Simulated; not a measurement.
Molecular dynamics, with input and output: BSiNH$_{8}$O (part 1 of 3)

- system: BSiNH$_{8}$O
- method: RKS revPBE-D4/6-31G*

It belongs to a series of runs on one base structure; here: dynamics from the highest image of the converged band. Figures and captions count atoms from 1; the log counts them from 0 in places.

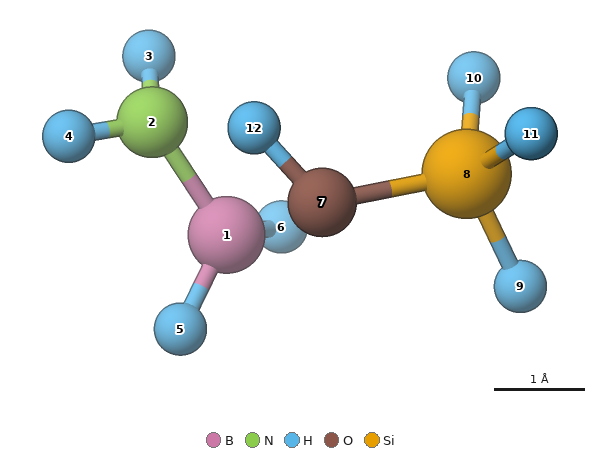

*The starting structure (ball-and-stick view, seen at a tilt; atoms are numbered from 1 in the order of the input).*

### Input
```yaml
crystal:
  periodic: [false, false, false]
  atoms:
    - { symbol: B, position_ang: [-0.248288, 0.075073, 0.438751] }
    - { symbol: "N", position_ang: [0.331764, 0.157933, 1.880604] }
    - { symbol: H, position_ang: [-0.263756, -0.182953, 2.638502] }
    - { symbol: H, position_ang: [1.285116, -0.187361, 2.013205] }
    - { symbol: H, position_ang: [0.515544, -0.3294, -0.406442] }
    - { symbol: H, position_ang: [-1.408276, -0.288152, 0.391697] }
    - { symbol: O, position_ang: [-0.229928, 1.775746, 0.343786] }
    - { symbol: Si, position_ang: [-1.739073, 2.551051, 0.143169] }
    - { symbol: H, position_ang: [-2.265304, 2.204673, -1.21176] }
    - { symbol: H, position_ang: [-2.714029, 2.12438, 1.202213] }
    - { symbol: H, position_ang: [-1.516015, 4.030351, 0.246827] }
    - { symbol: H, position_ang: [0.141445, 1.520358, 1.383949] }
basis:
  gaussian: { orbitals: "6-31G*" }
hamiltonian:
  xc: revpbe
  dispersion: d4
md:
  timestep: 0.5
  n_steps: 200
  ensemble: nve
  temperature: 300.0
  initial_velocities: maxwell_boltzmann
  seed: 6337
```

Machine: 1 thread of Intel Xeon @ 2.50GHz (Skylake/Cascade Lake), 189 GiB of memory available, shared host.

Command:
```bash
dft run input.yaml --threads 1 --pin off --max-ram 2048MiB --backend cpu --events-out ev --progress --plain --runs-dir out
```

### What the program printed
```
Engine: dft, x86_64-unknown-linux-gnu
Functional definition: revPBE
  parameter kappa = 1.245
  parameter beta = 0.06672455060314922
  exchange = pbe_x(kappa = kappa, mu = beta*pi^2/3)
  correlation = pbe_c(beta = beta)
1030 factors; their error is unknown
mean field evaluation 1: about -12210.6521 eV, gradient 6.3e1 eV
mean field evaluation 2: about -12187.6598 eV, gradient 1.2e2 eV
mean field evaluation 4: about -12218.2048 eV, gradient 1.1e1 eV
mean field evaluation 8: about -12218.3771 eV, gradient 2.4e-1 eV
mean field evaluation 16: about -12218.3772 eV, gradient 2.2e-5 eV
mean field -12218.37721560 eV, -449.0170807599 hartree, gradient 2.2e-5 eV, S^2 0.000000; 0 other end points of the search recorded, 0 dependent functions left out
the calculation of the forces begins
reference -12218.37725971 eV, -449.0170823809 hartree; 21, 21 occupied and 59, 59 virtual orbitals, 1030 factors
md step     0: t =     0.00 fs  T =   300.0 K  F+E_penalty+E_count = -12219.05641204 eV  E_kin = 0.387780 eV  conserved = -12218.66863205 eV  (26 SCF iters)
these checks for a lower state are left out or cut short: starts, cluster_reference, orbital_swaps, neighbouring_geometries, increment
1030 factors; their error is unknown
mean field -12218.37161914 eV, -449.0168750937 hartree, gradient 1.3e-5 eV, S^2 0.000000; 0 other end points of the search recorded, 0 dependent functions left out
the calculation of the forces begins
reference -12218.37166325 eV, -449.0168767145 hartree; 21, 21 occupied and 59, 59 virtual orbitals, 1030 factors
md step     1: t =     0.50 fs  T =   295.7 K  F+E_penalty+E_count = -12219.05081277 eV  E_kin = 0.382256 eV  conserved = -12218.66855671 eV  (30 SCF iters, 3 dispersion substeps)
[... from here on the SCF iterations and repeated set-up lines of each step are left out, up to the last step ...]
md step     2: t =     1.00 fs  T =   283.9 K  F+E_penalty+E_count = -12219.03528985 eV  E_kin = 0.366918 eV  conserved = -12218.66837157 eV  (30 SCF iters, 3 dispersion substeps)
md step     3: t =     1.50 fs  T =   266.6 K  F+E_penalty+E_count = -12219.01271900 eV  E_kin = 0.344601 eV  conserved = -12218.66811835 eV  (30 SCF iters, 3 dispersion substeps)
md step     4: t =     2.00 fs  T =   246.9 K  F+E_penalty+E_count = -12218.98704819 eV  E_kin = 0.319189 eV  conserved = -12218.66785888 eV  (30 SCF iters, 3 dispersion substeps)
md step     5: t =     2.50 fs  T =   228.0 K  F+E_penalty+E_count = -12218.96233669 eV  E_kin = 0.294683 eV  conserved = -12218.66765364 eV  (30 SCF iters, 3 dispersion substeps)
md step     6: t =     3.00 fs  T =   212.2 K  F+E_penalty+E_count = -12218.94181673 eV  E_kin = 0.274277 eV  conserved = -12218.66753973 eV  (30 SCF iters, 3 dispersion substeps)
md step     7: t =     3.50 fs  T =   201.0 K  F+E_penalty+E_count = -12218.92731391 eV  E_kin = 0.259795 eV  conserved = -12218.66751936 eV  (30 SCF iters, 3 dispersion substeps)
md step     8: t =     4.00 fs  T =   194.7 K  F+E_penalty+E_count = -12218.91920819 eV  E_kin = 0.251646 eV  conserved = -12218.66756186 eV  (30 SCF iters, 3 dispersion substeps)
md step     9: t =     4.50 fs  T =   192.8 K  F+E_penalty+E_count = -12218.91688733 eV  E_kin = 0.249265 eV  conserved = -12218.66762271 eV  (30 SCF iters, 3 dispersion substeps)
md step    10: t =     5.00 fs  T =   194.8 K  F+E_penalty+E_count = -12218.91943498 eV  E_kin = 0.251774 eV  conserved = -12218.66766060 eV  (30 SCF iters, 3 dispersion substeps)
md step    11: t =     5.50 fs  T =   200.1 K  F+E_penalty+E_count = -12218.92626363 eV  E_kin = 0.258609 eV  conserved = -12218.66765431 eV  (30 SCF iters, 3 dispersion substeps)
md step    12: t =     6.00 fs  T =   208.8 K  F+E_penalty+E_count = -12218.93746802 eV  E_kin = 0.269864 eV  conserved = -12218.66760402 eV  (30 SCF iters, 3 dispersion substeps)
md step    13: t =     6.50 fs  T =   221.5 K  F+E_penalty+E_count = -12218.95384609 eV  E_kin = 0.286316 eV  conserved = -12218.66753054 eV  (30 SCF iters, 3 dispersion substeps)
md step    14: t =     7.00 fs  T =   239.2 K  F+E_penalty+E_count = -12218.97662462 eV  E_kin = 0.309157 eV  conserved = -12218.66746749 eV  (30 SCF iters, 3 dispersion substeps)
md step    15: t =     7.50 fs  T =   262.7 K  F+E_penalty+E_count = -12219.00697676 eV  E_kin = 0.339516 eV  conserved = -12218.66746114 eV  (30 SCF iters, 3 dispersion substeps)
md step    16: t =     8.00 fs  T =   292.3 K  F+E_penalty+E_count = -12219.04536482 eV  E_kin = 0.377793 eV  conserved = -12218.66757162 eV  (30 SCF iters, 3 dispersion substeps)
md step    17: t =     8.50 fs  T =   327.1 K  F+E_penalty+E_count = -12219.09071523 eV  E_kin = 0.422847 eV  conserved = -12218.66786841 eV  (28 SCF iters, 3 dispersion substeps)
md step    18: t =     9.00 fs  T =   364.5 K  F+E_penalty+E_count = -12219.13951578 eV  E_kin = 0.471110 eV  conserved = -12218.66840548 eV  (30 SCF iters, 3 dispersion substeps)
md step    19: t =     9.50 fs  T =   399.3 K  F+E_penalty+E_count = -12219.18524666 eV  E_kin = 0.516097 eV  conserved = -12218.66914956 eV  (30 SCF iters, 3 dispersion substeps)
md step    20: t =    10.00 fs  T =   425.0 K  F+E_penalty+E_count = -12219.21920261 eV  E_kin = 0.549351 eV  conserved = -12218.66985196 eV  (30 SCF iters, 3 dispersion substeps)
md step    21: t =    10.50 fs  T =   436.6 K  F+E_penalty+E_count = -12219.23433831 eV  E_kin = 0.564346 eV  conserved = -12218.66999230 eV  (30 SCF iters, 3 dispersion substeps)
md step    22: t =    11.00 fs  T =   435.9 K  F+E_penalty+E_count = -12219.23254570 eV  E_kin = 0.563488 eV  conserved = -12218.66905767 eV  (30 SCF iters, 3 dispersion substeps)
md step    23: t =    11.50 fs  T =   436.0 K  F+E_penalty+E_count = -12219.23081869 eV  E_kin = 0.563510 eV  conserved = -12218.66730914 eV  (30 SCF iters, 3 dispersion substeps)
md step    24: t =    12.00 fs  T =   456.3 K  F+E_penalty+E_count = -12219.25599091 eV  E_kin = 0.589815 eV  conserved = -12218.66617557 eV  (30 SCF iters, 3 dispersion substeps)
md step    25: t =    12.50 fs  T =   508.5 K  F+E_penalty+E_count = -12219.32425208 eV  E_kin = 0.657248 eV  conserved = -12218.66700368 eV  (30 SCF iters, 3 dispersion substeps)
md step    26: t =    13.00 fs  T =   583.2 K  F+E_penalty+E_count = -12219.42314750 eV  E_kin = 0.753829 eV  conserved = -12218.66931864 eV  (30 SCF iters, 3 dispersion substeps)
md step    27: t =    13.50 fs  T =   655.3 K  F+E_penalty+E_count = -12219.51844331 eV  E_kin = 0.847101 eV  conserved = -12218.67134197 eV  (30 SCF iters, 3 dispersion substeps)
md step    28: t =    14.00 fs  T =   701.8 K  F+E_penalty+E_count = -12219.57902694 eV  E_kin = 0.907087 eV  conserved = -12218.67193961 eV  (30 SCF iters, 3 dispersion substeps)
md step    29: t =    14.50 fs  T =   713.8 K  F+E_penalty+E_count = -12219.59392917 eV  E_kin = 0.922673 eV  conserved = -12218.67125660 eV  (29 SCF iters, 3 dispersion substeps)
md step    30: t =    15.00 fs  T =   697.5 K  F+E_penalty+E_count = -12219.57154572 eV  E_kin = 0.901549 eV  conserved = -12218.66999686 eV  (29 SCF iters, 3 dispersion substeps)
md step    31: t =    15.50 fs  T =   666.2 K  F+E_penalty+E_count = -12219.52993448 eV  E_kin = 0.861192 eV  conserved = -12218.66874213 eV  (30 SCF iters, 3 dispersion substeps)
md step    32: t =    16.00 fs  T =   634.6 K  F+E_penalty+E_count = -12219.48801404 eV  E_kin = 0.820236 eV  conserved = -12218.66777794 eV  (29 SCF iters, 3 dispersion substeps)
md step    33: t =    16.50 fs  T =   614.0 K  F+E_penalty+E_count = -12219.46083030 eV  E_kin = 0.793652 eV  conserved = -12218.66717783 eV  (29 SCF iters, 3 dispersion substeps)
md step    34: t =    17.00 fs  T =   612.0 K  F+E_penalty+E_count = -12219.45805049 eV  E_kin = 0.791135 eV  conserved = -12218.66691550 eV  (29 SCF iters, 3 dispersion substeps)
md step    35: t =    17.50 fs  T =   632.2 K  F+E_penalty+E_count = -12219.48408792 eV  E_kin = 0.817140 eV  conserved = -12218.66694801 eV  (29 SCF iters, 3 dispersion substeps)
md step    36: t =    18.00 fs  T =   674.1 K  F+E_penalty+E_count = -12219.53861193 eV  E_kin = 0.871348 eV  conserved = -12218.66726381 eV  (27 SCF iters, 3 dispersion substeps)
md step    37: t =    18.50 fs  T =   734.0 K  F+E_penalty+E_count = -12219.61669953 eV  E_kin = 0.948800 eV  conserved = -12218.66789929 eV  (29 SCF iters, 3 dispersion substeps)
md step    38: t =    19.00 fs  T =   804.2 K  F+E_penalty+E_count = -12219.70836932 eV  E_kin = 1.039444 eV  conserved = -12218.66892493 eV  (29 SCF iters, 3 dispersion substeps)
md step    39: t =    19.50 fs  T =   872.2 K  F+E_penalty+E_count = -12219.79778738 eV  E_kin = 1.127412 eV  conserved = -12218.67037491 eV  (29 SCF iters, 3 dispersion substeps)
md step    40: t =    20.00 fs  T =   921.6 K  F+E_penalty+E_count = -12219.86331329 eV  E_kin = 1.191233 eV  conserved = -12218.67208018 eV  (29 SCF iters, 3 dispersion substeps)
md step    41: t =    20.50 fs  T =   934.2 K  F+E_penalty+E_count = -12219.88091150 eV  E_kin = 1.207495 eV  conserved = -12218.67341650 eV  (28 SCF iters, 3 dispersion substeps)
md step    42: t =    21.00 fs  T =   898.3 K  F+E_penalty+E_count = -12219.83432686 eV  E_kin = 1.161105 eV  conserved = -12218.67322224 eV  (29 SCF iters, 3 dispersion substeps)
md step    43: t =    21.50 fs  T =   821.2 K  F+E_penalty+E_count = -12219.73201104 eV  E_kin = 1.061442 eV  conserved = -12218.67056887 eV  (28 SCF iters, 3 dispersion substeps)
md step    44: t =    22.00 fs  T =   736.2 K  F+E_penalty+E_count = -12219.61815300 eV  E_kin = 0.951593 eV  conserved = -12218.66656015 eV  (29 SCF iters, 3 dispersion substeps)
md step    45: t =    22.50 fs  T =   687.8 K  F+E_penalty+E_count = -12219.55360112 eV  E_kin = 0.888990 eV  conserved = -12218.66461159 eV  (29 SCF iters, 3 dispersion substeps)
md step    46: t =    23.00 fs  T =   696.5 K  F+E_penalty+E_count = -12219.56701407 eV  E_kin = 0.900324 eV  conserved = -12218.66669023 eV  (29 SCF iters, 3 dispersion substeps)
md step    47: t =    23.50 fs  T =   740.7 K  F+E_penalty+E_count = -12219.62798248 eV  E_kin = 0.957442 eV  conserved = -12218.67054003 eV  (30 SCF iters, 3 dispersion substeps)
md step    48: t =    24.00 fs  T =   777.5 K  F+E_penalty+E_count = -12219.67781540 eV  E_kin = 1.004942 eV  conserved = -12218.67287358 eV  (30 SCF iters, 3 dispersion substeps)
md step    49: t =    24.50 fs  T =   776.9 K  F+E_penalty+E_count = -12219.67699194 eV  E_kin = 1.004164 eV  conserved = -12218.67282812 eV  (30 SCF iters, 3 dispersion substeps)
md step    50: t =    25.00 fs  T =   734.6 K  F+E_penalty+E_count = -12219.62098499 eV  E_kin = 0.949591 eV  conserved = -12218.67139422 eV  (29 SCF iters, 3 dispersion substeps)
md step    51: t =    25.50 fs  T =   664.1 K  F+E_penalty+E_count = -12219.52810253 eV  E_kin = 0.858420 eV  conserved = -12218.66968257 eV  (30 SCF iters, 3 dispersion substeps)
md step    52: t =    26.00 fs  T =   584.0 K  F+E_penalty+E_count = -12219.42309418 eV  E_kin = 0.754832 eV  conserved = -12218.66826241 eV  (30 SCF iters, 3 dispersion substeps)
md step    53: t =    26.50 fs  T =   510.9 K  F+E_penalty+E_count = -12219.32768710 eV  E_kin = 0.660411 eV  conserved = -12218.66727610 eV  (31 SCF iters, 3 dispersion substeps)
md step    54: t =    27.00 fs  T =   457.1 K  F+E_penalty+E_count = -12219.25753969 eV  E_kin = 0.590853 eV  conserved = -12218.66668683 eV  (31 SCF iters, 3 dispersion substeps)
md step    55: t =    27.50 fs  T =   430.0 K  F+E_penalty+E_count = -12219.22221720 eV  E_kin = 0.555776 eV  conserved = -12218.66644128 eV  (27 SCF iters, 3 dispersion substeps)
md step    56: t =    28.00 fs  T =   432.6 K  F+E_penalty+E_count = -12219.22570905 eV  E_kin = 0.559168 eV  conserved = -12218.66654131 eV  (29 SCF iters, 3 dispersion substeps)
md step    57: t =    28.50 fs  T =   463.6 K  F+E_penalty+E_count = -12219.26632183 eV  E_kin = 0.599266 eV  conserved = -12218.66705593 eV  (31 SCF iters, 3 dispersion substeps)
md step    58: t =    29.00 fs  T =   516.5 K  F+E_penalty+E_count = -12219.33573968 eV  E_kin = 0.667657 eV  conserved = -12218.66808317 eV  (30 SCF iters, 3 dispersion substeps)
md step    59: t =    29.50 fs  T =   578.9 K  F+E_penalty+E_count = -12219.41788161 eV  E_kin = 0.748238 eV  conserved = -12218.66964355 eV  (29 SCF iters, 3 dispersion substeps)
md step    60: t =    30.00 fs  T =   632.6 K  F+E_penalty+E_count = -12219.48923627 eV  E_kin = 0.817755 eV  conserved = -12218.67148084 eV  (30 SCF iters, 3 dispersion substeps)
md step    61: t =    30.50 fs  T =   658.2 K  F+E_penalty+E_count = -12219.52361538 eV  E_kin = 0.850790 eV  conserved = -12218.67282533 eV  (30 SCF iters, 3 dispersion substeps)
md step    62: t =    31.00 fs  T =   643.5 K  F+E_penalty+E_count = -12219.50431052 eV  E_kin = 0.831843 eV  conserved = -12218.67246762 eV  (29 SCF iters, 3 dispersion substeps)
md step    63: t =    31.50 fs  T =   596.9 K  F+E_penalty+E_count = -12219.44127131 eV  E_kin = 0.771491 eV  conserved = -12218.66978011 eV  (29 SCF iters, 3 dispersion substeps)
md step    64: t =    32.00 fs  T =   550.2 K  F+E_penalty+E_count = -12219.37756336 eV  E_kin = 0.711195 eV  conserved = -12218.66636864 eV  (29 SCF iters, 3 dispersion substeps)
md step    65: t =    32.50 fs  T =   540.4 K  F+E_penalty+E_count = -12219.36397526 eV  E_kin = 0.698520 eV  conserved = -12218.66545507 eV  (29 SCF iters, 3 dispersion substeps)
md step    66: t =    33.00 fs  T =   577.0 K  F+E_penalty+E_count = -12219.41383432 eV  E_kin = 0.745869 eV  conserved = -12218.66796581 eV  (28 SCF iters, 3 dispersion substeps)
md step    67: t =    33.50 fs  T =   633.7 K  F+E_penalty+E_count = -12219.49036720 eV  E_kin = 0.819138 eV  conserved = -12218.67122966 eV  (29 SCF iters, 3 dispersion substeps)
md step    68: t =    34.00 fs  T =   673.6 K  F+E_penalty+E_count = -12219.54327328 eV  E_kin = 0.870633 eV  conserved = -12218.67264049 eV  (28 SCF iters, 3 dispersion substeps)
md step    69: t =    34.50 fs  T =   677.0 K  F+E_penalty+E_count = -12219.54705232 eV  E_kin = 0.875051 eV  conserved = -12218.67200130 eV  (28 SCF iters, 3 dispersion substeps)
md step    70: t =    35.00 fs  T =   647.1 K  F+E_penalty+E_count = -12219.50690656 eV  E_kin = 0.836490 eV  conserved = -12218.67041631 eV  (29 SCF iters, 3 dispersion substeps)
md step    71: t =    35.50 fs  T =   599.8 K  F+E_penalty+E_count = -12219.44416865 eV  E_kin = 0.775338 eV  conserved = -12218.66883031 eV  (29 SCF iters, 3 dispersion substeps)
md step    72: t =    36.00 fs  T =   552.7 K  F+E_penalty+E_count = -12219.38202255 eV  E_kin = 0.714375 eV  conserved = -12218.66764717 eV  (29 SCF iters, 3 dispersion substeps)
md step    73: t =    36.50 fs  T =   519.6 K  F+E_penalty+E_count = -12219.33854611 eV  E_kin = 0.671620 eV  conserved = -12218.66692612 eV  (29 SCF iters, 3 dispersion substeps)
md step    74: t =    37.00 fs  T =   509.4 K  F+E_penalty+E_count = -12219.32507165 eV  E_kin = 0.658457 eV  conserved = -12218.66661441 eV  (28 SCF iters, 3 dispersion substeps)
md step    75: t =    37.50 fs  T =   526.0 K  F+E_penalty+E_count = -12219.34655814 eV  E_kin = 0.679884 eV  conserved = -12218.66667364 eV  (31 SCF iters, 3 dispersion substeps)
md step    76: t =    38.00 fs  T =   568.5 K  F+E_penalty+E_count = -12219.40200810 eV  E_kin = 0.734891 eV  conserved = -12218.66711744 eV  (30 SCF iters, 3 dispersion substeps)
md step    77: t =    38.50 fs  T =   631.5 K  F+E_penalty+E_count = -12219.48427853 eV  E_kin = 0.816279 eV  conserved = -12218.66799961 eV  (30 SCF iters, 3 dispersion substeps)
md step    78: t =    39.00 fs  T =   704.1 K  F+E_penalty+E_count = -12219.57946096 eV  E_kin = 0.910100 eV  conserved = -12218.66936124 eV  (29 SCF iters, 3 dispersion substeps)
md step    79: t =    39.50 fs  T =   770.2 K  F+E_penalty+E_count = -12219.66669835 eV  E_kin = 0.995584 eV  conserved = -12218.67111399 eV  (29 SCF iters, 3 dispersion substeps)
md step    80: t =    40.00 fs  T =   810.3 K  F+E_penalty+E_count = -12219.72027628 eV  E_kin = 1.047439 eV  conserved = -12218.67283693 eV  (29 SCF iters, 3 dispersion substeps)
md step    81: t =    40.50 fs  T =   807.1 K  F+E_penalty+E_count = -12219.71689452 eV  E_kin = 1.043300 eV  conserved = -12218.67359470 eV  (30 SCF iters, 3 dispersion substeps)
md step    82: t =    41.00 fs  T =   756.5 K  F+E_penalty+E_count = -12219.65003386 eV  E_kin = 0.977800 eV  conserved = -12218.67223394 eV  (30 SCF iters, 3 dispersion substeps)
md step    83: t =    41.50 fs  T =   678.3 K  F+E_penalty+E_count = -12219.54555164 eV  E_kin = 0.876823 eV  conserved = -12218.66872838 eV  (30 SCF iters, 3 dispersion substeps)
md step    84: t =    42.00 fs  T =   613.8 K  F+E_penalty+E_count = -12219.45885096 eV  E_kin = 0.793349 eV  conserved = -12218.66550170 eV  (30 SCF iters, 3 dispersion substeps)
md step    85: t =    42.50 fs  T =   597.7 K  F+E_penalty+E_count = -12219.43819391 eV  E_kin = 0.772598 eV  conserved = -12218.66559598 eV  (31 SCF iters, 3 dispersion substeps)
md step    86: t =    43.00 fs  T =   629.4 K  F+E_penalty+E_count = -12219.48226651 eV  E_kin = 0.813523 eV  conserved = -12218.66874302 eV  (31 SCF iters, 3 dispersion substeps)
```

Cost: the revPBE-D4/6-31G* dynamics run behind this (12 atoms in its input) took 17 min of wall time on one thread of Intel Xeon at 2.5 GHz (Skylake/Cascade Lake). The machine was shared, so the time is rough. The program was a development build.
